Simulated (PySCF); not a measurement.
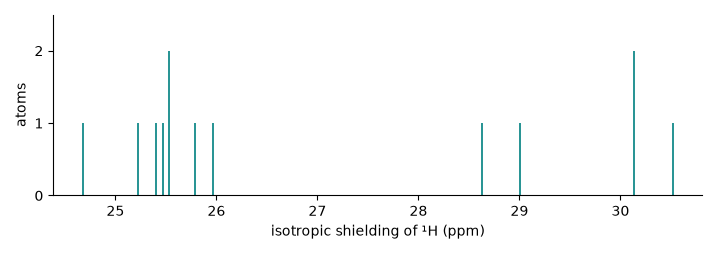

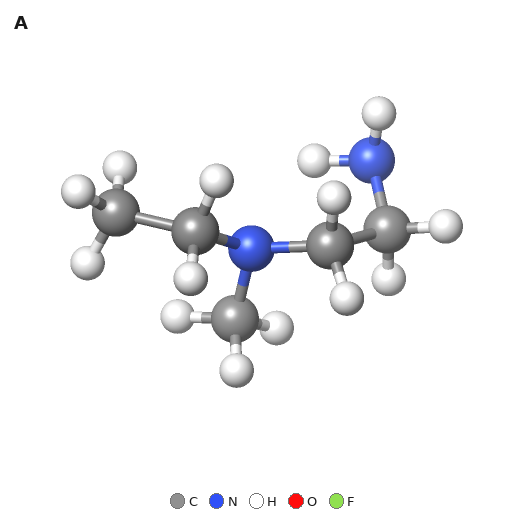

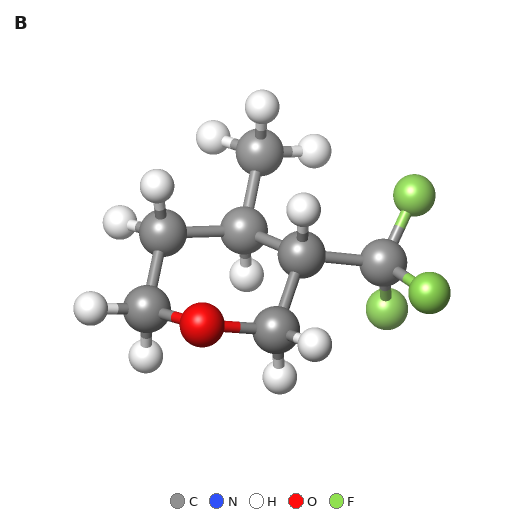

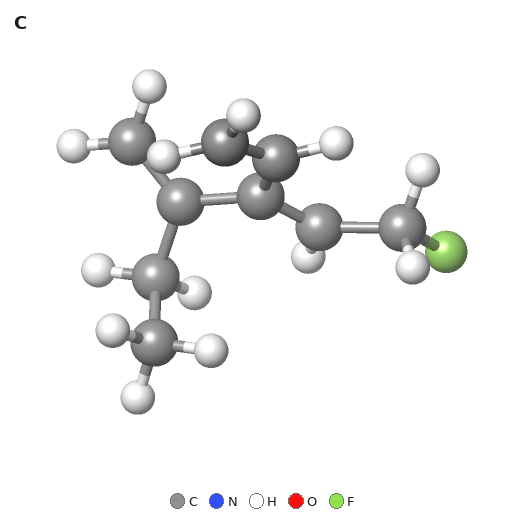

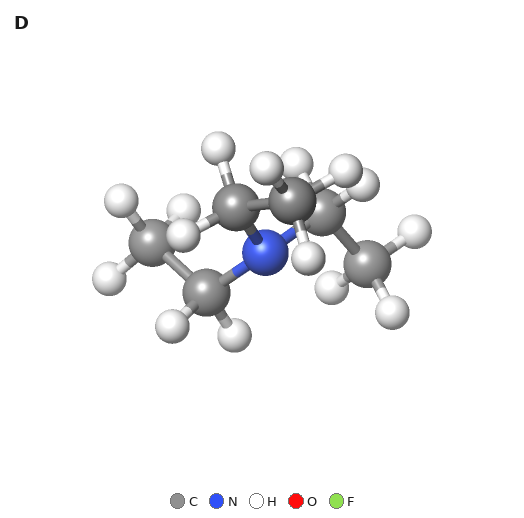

The sticks are computed shieldings of one of the molecules, for one fixed geometry (PBE0-D3(BJ)/def2-SVP) with near-equal lines merged to their mean. Low shielding means a high chemical shift. Method: GIAO PBE0/pcSseg-1 NMR shielding, non-relativistic, IEF-PCM water (PySCF 2.14.0).

Question: Match the spectrum to a structure.

Answer: C, `C=C/C(=C\CF)C(=C)CC`. Its 13 H atoms give lines at 24.68, 25.23, 25.40, 25.47, 25.53 (2 atoms), 25.79, 25.97, 28.63, 29.00, 30.13 (2 atoms), 30.52 ppm.

Timing: 4 timed runs behind this (PBE0/pcSseg-1 NMR shielding; inputs of 21 to 23 atoms) needed 77 s to 2.4 min of wall time each, on one thread (processor not recorded).
